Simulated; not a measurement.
## Molecular dynamics, with input and output: AlH₂F (part 1 of 5)

System: AlH₂F.
Method: RKS r2SCAN-D4/def2-SVP.

It belongs to a series of runs on one base structure; here: dynamics from the highest image of the converged band.

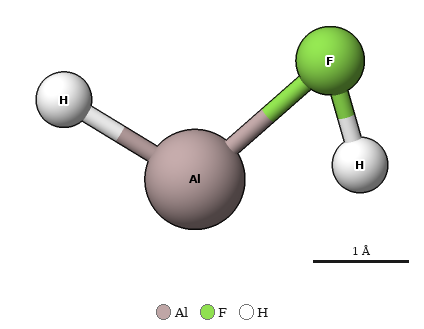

Figure 1. The structure as given in the input (ball-and-stick view, seen at a tilt). Sticks mark near contacts. Bond lengths as drawn: Al–F 1.94 Å, Al–H 1.62 Å and F–H 1.17 Å.

### Input
```yaml
crystal:
  periodic: [false, false, false]
  atoms:
    - { symbol: Al, position_ang: [0.251427, 0.0, -0.4887] }
    - { symbol: F, position_ang: [0.975126, 0.0, 1.312604] }
    - { symbol: H, position_ang: [1.743645, 0.0, 0.43257] }
    - { symbol: H, position_ang: [-1.358099, 0.0, -0.325674] }
basis:
  gaussian: { orbitals: def2-SVP }
hamiltonian:
  xc: r2scan
  dispersion: d4
md:
  timestep: 0.5
  n_steps: 200
  ensemble: nve
  temperature: 100.0
  initial_velocities: maxwell_boltzmann
  seed: 8795
```

Command:
```bash
dft run input.yaml --threads 1 --pin off --max-ram 2048MiB --backend cpu --events-out ev --progress --plain --runs-dir out
```

### Log
```
Engine: dft, aarch64-unknown-linux-gnu
Functional definition: r2SCAN
  parameter k0 = 0.174
  parameter k1 = 0.065
  parameter a1 = 4.9479
  exchange = r2scan_x(k0 = k0, k1 = k1, a1 = a1)
  correlation = r2scan_c
457 factors; their error is unknown
mean field evaluation 1: about -9336.4693 eV, gradient 3.0e1 eV
mean field evaluation 2: about -9324.7851 eV, gradient 8.5e1 eV
mean field evaluation 4: about -9338.1576 eV, gradient 3.1e0 eV
mean field evaluation 8: about -9338.1741 eV, gradient 6.9e-2 eV
mean field evaluation 16: about -9338.1741 eV, gradient 3.6e-6 eV
mean field -9338.17413373 eV, -343.1715697730 hartree, gradient 3.6e-6 eV, S^2 0.000000; 0 other end points of the search recorded, 0 dependent functions left out
the calculation of the forces begins
reference -9338.17414380 eV, -343.1715701429 hartree; 12, 12 occupied and 30, 30 virtual orbitals, 457 factors
md step     0: t =     0.00 fs  T =   100.0 K  F+E_penalty+E_count = -9338.18108538 eV  E_kin = 0.025852 eV  conserved = -9338.15523338 eV  (27 SCF iters)
these checks for a lower state are left out or cut short: starts, cluster_reference, orbital_swaps, neighbouring_geometries, increment
457 factors; their error is unknown
mean field -9338.17403281 eV, -343.1715660639 hartree, gradient 5.0e-6 eV, S^2 0.000000; 0 other end points of the search recorded, 0 dependent functions left out
the calculation of the forces begins
reference -9338.17404287 eV, -343.1715664337 hartree; 12, 12 occupied and 30, 30 virtual orbitals, 457 factors
md step     1: t =     0.50 fs  T =    99.6 K  F+E_penalty+E_count = -9338.18098838 eV  E_kin = 0.025755 eV  conserved = -9338.15523307 eV  (23 SCF iters)
[... from here on the SCF iterations and repeated set-up lines of each step are left out, up to the last step ...]
md step     2: t =     1.00 fs  T =    98.5 K  F+E_penalty+E_count = -9338.18070746 eV  E_kin = 0.025475 eV  conserved = -9338.15523218 eV  (24 SCF iters)
md step     3: t =     1.50 fs  T =    96.8 K  F+E_penalty+E_count = -9338.18025692 eV  E_kin = 0.025026 eV  conserved = -9338.15523080 eV  (24 SCF iters)
md step     4: t =     2.00 fs  T =    94.5 K  F+E_penalty+E_count = -9338.17965895 eV  E_kin = 0.024430 eV  conserved = -9338.15522905 eV  (22 SCF iters)
md step     5: t =     2.50 fs  T =    91.7 K  F+E_penalty+E_count = -9338.17894141 eV  E_kin = 0.023714 eV  conserved = -9338.15522711 eV  (22 SCF iters)
md step     6: t =     3.00 fs  T =    88.6 K  F+E_penalty+E_count = -9338.17813538 eV  E_kin = 0.022910 eV  conserved = -9338.15522513 eV  (21 SCF iters)
md step     7: t =     3.50 fs  T =    85.3 K  F+E_penalty+E_count = -9338.17727245 eV  E_kin = 0.022049 eV  conserved = -9338.15522328 eV  (21 SCF iters)
md step     8: t =     4.00 fs  T =    81.9 K  F+E_penalty+E_count = -9338.17638217 eV  E_kin = 0.021160 eV  conserved = -9338.15522170 eV  (22 SCF iters)
md step     9: t =     4.50 fs  T =    78.4 K  F+E_penalty+E_count = -9338.17548989 eV  E_kin = 0.020269 eV  conserved = -9338.15522048 eV  (21 SCF iters)
md step    10: t =     5.00 fs  T =    75.0 K  F+E_penalty+E_count = -9338.17461512 eV  E_kin = 0.019395 eV  conserved = -9338.15521969 eV  (22 SCF iters)
md step    11: t =     5.50 fs  T =    71.8 K  F+E_penalty+E_count = -9338.17377065 eV  E_kin = 0.018551 eV  conserved = -9338.15521932 eV  (22 SCF iters)
md step    12: t =     6.00 fs  T =    68.6 K  F+E_penalty+E_count = -9338.17296236 eV  E_kin = 0.017743 eV  conserved = -9338.15521935 eV  (22 SCF iters)
md step    13: t =     6.50 fs  T =    65.6 K  F+E_penalty+E_count = -9338.17218999 eV  E_kin = 0.016970 eV  conserved = -9338.15521967 eV  (23 SCF iters)
md step    14: t =     7.00 fs  T =    62.8 K  F+E_penalty+E_count = -9338.17144844 eV  E_kin = 0.016228 eV  conserved = -9338.15522016 eV  (23 SCF iters)
md step    15: t =     7.50 fs  T =    60.0 K  F+E_penalty+E_count = -9338.17072988 eV  E_kin = 0.015509 eV  conserved = -9338.15522068 eV  (23 SCF iters)
md step    16: t =     8.00 fs  T =    57.3 K  F+E_penalty+E_count = -9338.17002613 eV  E_kin = 0.014805 eV  conserved = -9338.15522105 eV  (24 SCF iters)
md step    17: t =     8.50 fs  T =    54.6 K  F+E_penalty+E_count = -9338.16933141 eV  E_kin = 0.014110 eV  conserved = -9338.15522111 eV  (24 SCF iters)
md step    18: t =     9.00 fs  T =    51.9 K  F+E_penalty+E_count = -9338.16864492 eV  E_kin = 0.013424 eV  conserved = -9338.15522072 eV  (23 SCF iters)
md step    19: t =     9.50 fs  T =    49.3 K  F+E_penalty+E_count = -9338.16797313 eV  E_kin = 0.012753 eV  conserved = -9338.15521976 eV  (23 SCF iters)
md step    20: t =    10.00 fs  T =    46.9 K  F+E_penalty+E_count = -9338.16733160 eV  E_kin = 0.012113 eV  conserved = -9338.15521817 eV  (22 SCF iters)
md step    21: t =    10.50 fs  T =    44.6 K  F+E_penalty+E_count = -9338.16674599 eV  E_kin = 0.011530 eV  conserved = -9338.15521600 eV  (29 SCF iters)
md step    22: t =    11.00 fs  T =    42.7 K  F+E_penalty+E_count = -9338.16625202 eV  E_kin = 0.011039 eV  conserved = -9338.15521319 eV  (29 SCF iters)
md step    23: t =    11.50 fs  T =    41.3 K  F+E_penalty+E_count = -9338.16589493 eV  E_kin = 0.010685 eV  conserved = -9338.15520987 eV  (27 SCF iters)
md step    24: t =    12.00 fs  T =    40.7 K  F+E_penalty+E_count = -9338.16572788 eV  E_kin = 0.010522 eV  conserved = -9338.15520625 eV  (29 SCF iters)
md step    25: t =    12.50 fs  T =    41.0 K  F+E_penalty+E_count = -9338.16580920 eV  E_kin = 0.010607 eV  conserved = -9338.15520219 eV  (29 SCF iters)
md step    26: t =    13.00 fs  T =    42.6 K  F+E_penalty+E_count = -9338.16620104 eV  E_kin = 0.011003 eV  conserved = -9338.15519844 eV  (29 SCF iters)
md step    27: t =    13.50 fs  T =    45.5 K  F+E_penalty+E_count = -9338.16696480 eV  E_kin = 0.011770 eV  conserved = -9338.15519489 eV  (28 SCF iters)
md step    28: t =    14.00 fs  T =    50.2 K  F+E_penalty+E_count = -9338.16815963 eV  E_kin = 0.012968 eV  conserved = -9338.15519171 eV  (29 SCF iters)
md step    29: t =    14.50 fs  T =    56.7 K  F+E_penalty+E_count = -9338.16983966 eV  E_kin = 0.014651 eV  conserved = -9338.15518904 eV  (29 SCF iters)
md step    30: t =    15.00 fs  T =    65.2 K  F+E_penalty+E_count = -9338.17205201 eV  E_kin = 0.016865 eV  conserved = -9338.15518702 eV  (28 SCF iters)
md step    31: t =    15.50 fs  T =    76.0 K  F+E_penalty+E_count = -9338.17483491 eV  E_kin = 0.019649 eV  conserved = -9338.15518570 eV  (28 SCF iters)
md step    32: t =    16.00 fs  T =    89.1 K  F+E_penalty+E_count = -9338.17821616 eV  E_kin = 0.023031 eV  conserved = -9338.15518544 eV  (28 SCF iters)
md step    33: t =    16.50 fs  T =   104.5 K  F+E_penalty+E_count = -9338.18221027 eV  E_kin = 0.027024 eV  conserved = -9338.15518640 eV  (28 SCF iters)
md step    34: t =    17.00 fs  T =   122.3 K  F+E_penalty+E_count = -9338.18681574 eV  E_kin = 0.031627 eV  conserved = -9338.15518885 eV  (28 SCF iters)
md step    35: t =    17.50 fs  T =   142.4 K  F+E_penalty+E_count = -9338.19201108 eV  E_kin = 0.036818 eV  conserved = -9338.15519325 eV  (29 SCF iters)
md step    36: t =    18.00 fs  T =   164.6 K  F+E_penalty+E_count = -9338.19774969 eV  E_kin = 0.042550 eV  conserved = -9338.15519991 eV  (29 SCF iters)
md step    37: t =    18.50 fs  T =   188.6 K  F+E_penalty+E_count = -9338.20395534 eV  E_kin = 0.048746 eV  conserved = -9338.15520911 eV  (28 SCF iters)
md step    38: t =    19.00 fs  T =   213.9 K  F+E_penalty+E_count = -9338.21051932 eV  E_kin = 0.055299 eV  conserved = -9338.15522075 eV  (28 SCF iters)
md step    39: t =    19.50 fs  T =   240.1 K  F+E_penalty+E_count = -9338.21730247 eV  E_kin = 0.062068 eV  conserved = -9338.15523415 eV  (29 SCF iters)
md step    40: t =    20.00 fs  T =   266.5 K  F+E_penalty+E_count = -9338.22414584 eV  E_kin = 0.068898 eV  conserved = -9338.15524781 eV  (29 SCF iters)
md step    41: t =    20.50 fs  T =   292.6 K  F+E_penalty+E_count = -9338.23089305 eV  E_kin = 0.075634 eV  conserved = -9338.15525928 eV  (28 SCF iters)
md step    42: t =    21.00 fs  T =   317.8 K  F+E_penalty+E_count = -9338.23742496 eV  E_kin = 0.082159 eV  conserved = -9338.15526557 eV  (27 SCF iters)
md step    43: t =    21.50 fs  T =   342.1 K  F+E_penalty+E_count = -9338.24370095 eV  E_kin = 0.088437 eV  conserved = -9338.15526392 eV  (29 SCF iters)
md step    44: t =    22.00 fs  T =   365.7 K  F+E_penalty+E_count = -9338.24979378 eV  E_kin = 0.094540 eV  conserved = -9338.15525343 eV  (27 SCF iters)
md step    45: t =    22.50 fs  T =   389.4 K  F+E_penalty+E_count = -9338.25589516 eV  E_kin = 0.100658 eV  conserved = -9338.15523682 eV  (29 SCF iters)
md step    46: t =    23.00 fs  T =   414.1 K  F+E_penalty+E_count = -9338.26226946 eV  E_kin = 0.107049 eV  conserved = -9338.15522075 eV  (28 SCF iters)
md step    47: t =    23.50 fs  T =   440.7 K  F+E_penalty+E_count = -9338.26915286 eV  E_kin = 0.113939 eV  conserved = -9338.15521381 eV  (28 SCF iters)
md step    48: t =    24.00 fs  T =   469.6 K  F+E_penalty+E_count = -9338.27662847 eV  E_kin = 0.121406 eV  conserved = -9338.15522278 eV  (29 SCF iters)
md step    49: t =    24.50 fs  T =   500.1 K  F+E_penalty+E_count = -9338.28453413 eV  E_kin = 0.129286 eV  conserved = -9338.15524839 eV  (29 SCF iters)
md step    50: t =    25.00 fs  T =   530.6 K  F+E_penalty+E_count = -9338.29246094 eV  E_kin = 0.137177 eV  conserved = -9338.15528392 eV  (28 SCF iters)
md step    51: t =    25.50 fs  T =   559.1 K  F+E_penalty+E_count = -9338.29986373 eV  E_kin = 0.144546 eV  conserved = -9338.15531726 eV  (29 SCF iters)
md step    52: t =    26.00 fs  T =   583.8 K  F+E_penalty+E_count = -9338.30624986 eV  E_kin = 0.150914 eV  conserved = -9338.15533571 eV  (28 SCF iters)
md step    53: t =    26.50 fs  T =   603.6 K  F+E_penalty+E_count = -9338.31137033 eV  E_kin = 0.156039 eV  conserved = -9338.15533160 eV  (28 SCF iters)
md step    54: t =    27.00 fs  T =   619.0 K  F+E_penalty+E_count = -9338.31533351 eV  E_kin = 0.160028 eV  conserved = -9338.15530525 eV  (28 SCF iters)
md step    55: t =    27.50 fs  T =   631.8 K  F+E_penalty+E_count = -9338.31859834 eV  E_kin = 0.163334 eV  conserved = -9338.15526386 eV  (28 SCF iters)
md step    56: t =    28.00 fs  T =   644.6 K  F+E_penalty+E_count = -9338.32185491 eV  E_kin = 0.166635 eV  conserved = -9338.15521960 eV  (28 SCF iters)
md step    57: t =    28.50 fs  T =   660.1 K  F+E_penalty+E_count = -9338.32582887 eV  E_kin = 0.170643 eV  conserved = -9338.15518615 eV  (28 SCF iters)
md step    58: t =    29.00 fs  T =   680.4 K  F+E_penalty+E_count = -9338.33106234 eV  E_kin = 0.175887 eV  conserved = -9338.15517556 eV  (28 SCF iters)
md step    59: t =    29.50 fs  T =   706.1 K  F+E_penalty+E_count = -9338.33772408 eV  E_kin = 0.182529 eV  conserved = -9338.15519480 eV  (28 SCF iters)
md step    60: t =    30.00 fs  T =   736.0 K  F+E_penalty+E_count = -9338.34550349 eV  E_kin = 0.190261 eV  conserved = -9338.15524264 eV  (28 SCF iters)
md step    61: t =    30.50 fs  T =   767.2 K  F+E_penalty+E_count = -9338.35364030 eV  E_kin = 0.198334 eV  conserved = -9338.15530642 eV  (28 SCF iters)
md step    62: t =    31.00 fs  T =   795.9 K  F+E_penalty+E_count = -9338.36113070 eV  E_kin = 0.205768 eV  conserved = -9338.15536253 eV  (26 SCF iters)
md step    63: t =    31.50 fs  T =   818.9 K  F+E_penalty+E_count = -9338.36709724 eV  E_kin = 0.211714 eV  conserved = -9338.15538305 eV  (28 SCF iters)
md step    64: t =    32.00 fs  T =   835.0 K  F+E_penalty+E_count = -9338.37121176 eV  E_kin = 0.215861 eV  conserved = -9338.15535039 eV  (28 SCF iters)
md step    65: t =    32.50 fs  T =   845.9 K  F+E_penalty+E_count = -9338.37394989 eV  E_kin = 0.218676 eV  conserved = -9338.15527348 eV  (28 SCF iters)
md step    66: t =    33.00 fs  T =   855.8 K  F+E_penalty+E_count = -9338.37644410 eV  E_kin = 0.221253 eV  conserved = -9338.15519156 eV  (28 SCF iters)
md step    67: t =    33.50 fs  T =   869.3 K  F+E_penalty+E_count = -9338.37989468 eV  E_kin = 0.224740 eV  conserved = -9338.15515458 eV  (29 SCF iters)
md step    68: t =    34.00 fs  T =   888.3 K  F+E_penalty+E_count = -9338.38483462 eV  E_kin = 0.229645 eV  conserved = -9338.15518987 eV  (28 SCF iters)
md step    69: t =    34.50 fs  T =   910.8 K  F+E_penalty+E_count = -9338.39074124 eV  E_kin = 0.235462 eV  conserved = -9338.15527950 eV  (29 SCF iters)
md step    70: t =    35.00 fs  T =   932.0 K  F+E_penalty+E_count = -9338.39630531 eV  E_kin = 0.240933 eV  conserved = -9338.15537271 eV  (28 SCF iters)
md step    71: t =    35.50 fs  T =   946.8 K  F+E_penalty+E_count = -9338.40018537 eV  E_kin = 0.244765 eV  conserved = -9338.15542005 eV  (28 SCF iters)
md step    72: t =    36.00 fs  T =   952.9 K  F+E_penalty+E_count = -9338.40174708 eV  E_kin = 0.246345 eV  conserved = -9338.15540180 eV  (29 SCF iters)
md step    73: t =    36.50 fs  T =   951.7 K  F+E_penalty+E_count = -9338.40136313 eV  E_kin = 0.246030 eV  conserved = -9338.15533269 eV  (28 SCF iters)
md step    74: t =    37.00 fs  T =   947.5 K  F+E_penalty+E_count = -9338.40018711 eV  E_kin = 0.244939 eV  conserved = -9338.15524826 eV  (28 SCF iters)
md step    75: t =    37.50 fs  T =   945.4 K  F+E_penalty+E_count = -9338.39959855 eV  E_kin = 0.244412 eV  conserved = -9338.15518651 eV  (28 SCF iters)
md step    76: t =    38.00 fs  T =   949.4 K  F+E_penalty+E_count = -9338.40060112 eV  E_kin = 0.245427 eV  conserved = -9338.15517409 eV  (27 SCF iters)
md step    77: t =    38.50 fs  T =   960.0 K  F+E_penalty+E_count = -9338.40339843 eV  E_kin = 0.248180 eV  conserved = -9338.15521848 eV  (28 SCF iters)
md step    78: t =    39.00 fs  T =   974.7 K  F+E_penalty+E_count = -9338.40727895 eV  E_kin = 0.251974 eV  conserved = -9338.15530490 eV  (28 SCF iters)
md step    79: t =    39.50 fs  T =   988.2 K  F+E_penalty+E_count = -9338.41086051 eV  E_kin = 0.255462 eV  conserved = -9338.15539804 eV  (28 SCF iters)
md step    80: t =    40.00 fs  T =   994.9 K  F+E_penalty+E_count = -9338.41265643 eV  E_kin = 0.257204 eV  conserved = -9338.15545225 eV  (27 SCF iters)
md step    81: t =    40.50 fs  T =   991.6 K  F+E_penalty+E_count = -9338.41179032 eV  E_kin = 0.256358 eV  conserved = -9338.15543226 eV  (24 SCF iters)
md step    82: t =    41.00 fs  T =   979.4 K  F+E_penalty+E_count = -9338.40853052 eV  E_kin = 0.253192 eV  conserved = -9338.15533875 eV  (27 SCF iters)
md step    83: t =    41.50 fs  T =   963.3 K  F+E_penalty+E_count = -9338.40426404 eV  E_kin = 0.249044 eV  conserved = -9338.15521981 eV  (29 SCF iters)
md step    84: t =    42.00 fs  T =   950.1 K  F+E_penalty+E_count = -9338.40076248 eV  E_kin = 0.245615 eV  conserved = -9338.15514768 eV  (28 SCF iters)
md step    85: t =    42.50 fs  T =   943.6 K  F+E_penalty+E_count = -9338.39909894 eV  E_kin = 0.243929 eV  conserved = -9338.15516947 eV  (28 SCF iters)
md step    86: t =    43.00 fs  T =   942.6 K  F+E_penalty+E_count = -9338.39895249 eV  E_kin = 0.243683 eV  conserved = -9338.15526960 eV  (27 SCF iters)
md step    87: t =    43.50 fs  T =   941.7 K  F+E_penalty+E_count = -9338.39883747 eV  E_kin = 0.243455 eV  conserved = -9338.15538204 eV  (28 SCF iters)
md step    88: t =    44.00 fs  T =   934.7 K  F+E_penalty+E_count = -9338.39708251 eV  E_kin = 0.241643 eV  conserved = -9338.15543990 eV  (27 SCF iters)
md step    89: t =    44.50 fs  T =   918.4 K  F+E_penalty+E_count = -9338.39284015 eV  E_kin = 0.237424 eV  conserved = -9338.15541658 eV  (27 SCF iters)
md step    90: t =    45.00 fs  T =   894.2 K  F+E_penalty+E_count = -9338.38650337 eV  E_kin = 0.231171 eV  conserved = -9338.15533224 eV  (27 SCF iters)
md step    91: t =    45.50 fs  T =   867.2 K  F+E_penalty+E_count = -9338.37940976 eV  E_kin = 0.224177 eV  conserved = -9338.15523301 eV  (27 SCF iters)
md step    92: t =    46.00 fs  T =   843.1 K  F+E_penalty+E_count = -9338.37312981 eV  E_kin = 0.217965 eV  conserved = -9338.15516530 eV  (28 SCF iters)
md step    93: t =    46.50 fs  T =   826.2 K  F+E_penalty+E_count = -9338.36873529 eV  E_kin = 0.213577 eV  conserved = -9338.15515805 eV  (28 SCF iters)
md step    94: t =    47.00 fs  T =   816.7 K  F+E_penalty+E_count = -9338.36633639 eV  E_kin = 0.211121 eV  conserved = -9338.15521499 eV  (28 SCF iters)
md step    95: t =    47.50 fs  T =   811.2 K  F+E_penalty+E_count = -9338.36502590 eV  E_kin = 0.209713 eV  conserved = -9338.15531309 eV  (28 SCF iters)
md step    96: t =    48.00 fs  T =   804.0 K  F+E_penalty+E_count = -9338.36325303 eV  E_kin = 0.207845 eV  conserved = -9338.15540792 eV  (28 SCF iters)
md step    97: t =    48.50 fs  T =   789.4 K  F+E_penalty+E_count = -9338.35953040 eV  E_kin = 0.204082 eV  conserved = -9338.15544873 eV  (28 SCF iters)
md step    98: t =    49.00 fs  T =   765.2 K  F+E_penalty+E_count = -9338.35322259 eV  E_kin = 0.197818 eV  conserved = -9338.15540427 eV  (28 SCF iters)
md step    99: t =    49.50 fs  T =   733.9 K  F+E_penalty+E_count = -9338.34501086 eV  E_kin = 0.189722 eV  conserved = -9338.15528911 eV  (25 SCF iters)
md step   100: t =    50.00 fs  T =   702.0 K  F+E_penalty+E_count = -9338.33664833 eV  E_kin = 0.181482 eV  conserved = -9338.15516677 eV  (28 SCF iters)
md step   101: t =    50.50 fs  T =   676.4 K  F+E_penalty+E_count = -9338.32998449 eV  E_kin = 0.174870 eV  conserved = -9338.15511400 eV  (29 SCF iters)
md step   102: t =    51.00 fs  T =   660.1 K  F+E_penalty+E_count = -9338.32581490 eV  E_kin = 0.170651 eV  conserved = -9338.15516387 eV  (28 SCF iters)
md step   103: t =    51.50 fs  T =   650.3 K  F+E_penalty+E_count = -9338.32338840 eV  E_kin = 0.168109 eV  conserved = -9338.15527913 eV  (28 SCF iters)
md step   104: t =    52.00 fs  T =   640.5 K  F+E_penalty+E_count = -9338.32095873 eV  E_kin = 0.165577 eV  conserved = -9338.15538217 eV  (28 SCF iters)
md step   105: t =    52.50 fs  T =   624.8 K  F+E_penalty+E_count = -9338.31694636 eV  E_kin = 0.161534 eV  conserved = -9338.15541228 eV  (29 SCF iters)
md step   106: t =    53.00 fs  T =   601.6 K  F+E_penalty+E_count = -9338.31087308 eV  E_kin = 0.155514 eV  conserved = -9338.15535899 eV  (29 SCF iters)
md step   107: t =    53.50 fs  T =   573.6 K  F+E_penalty+E_count = -9338.30354590 eV  E_kin = 0.148289 eV  conserved = -9338.15525675 eV  (29 SCF iters)
md step   108: t =    54.00 fs  T =   546.9 K  F+E_penalty+E_count = -9338.29654577 eV  E_kin = 0.141388 eV  conserved = -9338.15515749 eV  (28 SCF iters)
md step   109: t =    54.50 fs  T =   527.3 K  F+E_penalty+E_count = -9338.29142134 eV  E_kin = 0.136316 eV  conserved = -9338.15510529 eV  (28 SCF iters)
md step   110: t =    55.00 fs  T =   517.8 K  F+E_penalty+E_count = -9338.28898991 eV  E_kin = 0.133868 eV  conserved = -9338.15512160 eV  (27 SCF iters)
md step   111: t =    55.50 fs  T =   517.5 K  F+E_penalty+E_count = -9338.28899403 eV  E_kin = 0.133794 eV  conserved = -9338.15519983 eV  (27 SCF iters)
md step   112: t =    56.00 fs  T =   521.8 K  F+E_penalty+E_count = -9338.29020993 eV  E_kin = 0.134903 eV  conserved = -9338.15530659 eV  (28 SCF iters)
md step   113: t =    56.50 fs  T =   524.5 K  F+E_penalty+E_count = -9338.29098427 eV  E_kin = 0.135594 eV  conserved = -9338.15539070 eV  (27 SCF iters)
md step   114: t =    57.00 fs  T =   520.8 K  F+E_penalty+E_count = -9338.29003978 eV  E_kin = 0.134636 eV  conserved = -9338.15540361 eV  (27 SCF iters)
md step   115: t =    57.50 fs  T =   510.2 K  F+E_penalty+E_count = -9338.28721596 eV  E_kin = 0.131887 eV  conserved = -9338.15532896 eV  (27 SCF iters)
md step   116: t =    58.00 fs  T =   497.0 K  F+E_penalty+E_count = -9338.28369294 eV  E_kin = 0.128489 eV  conserved = -9338.15520369 eV  (27 SCF iters)
md step   117: t =    58.50 fs  T =   488.5 K  F+E_penalty+E_count = -9338.28139973 eV  E_kin = 0.126294 eV  conserved = -9338.15510606 eV  (25 SCF iters)
```

Cost: the r2SCAN-D4/def2-SVP dynamics run behind this (4 atoms in its input) took 4.3 min on one thread of Arm Neoverse V1, with a peak memory of 0.086 GiB. The host was shared, and the program was a development build.
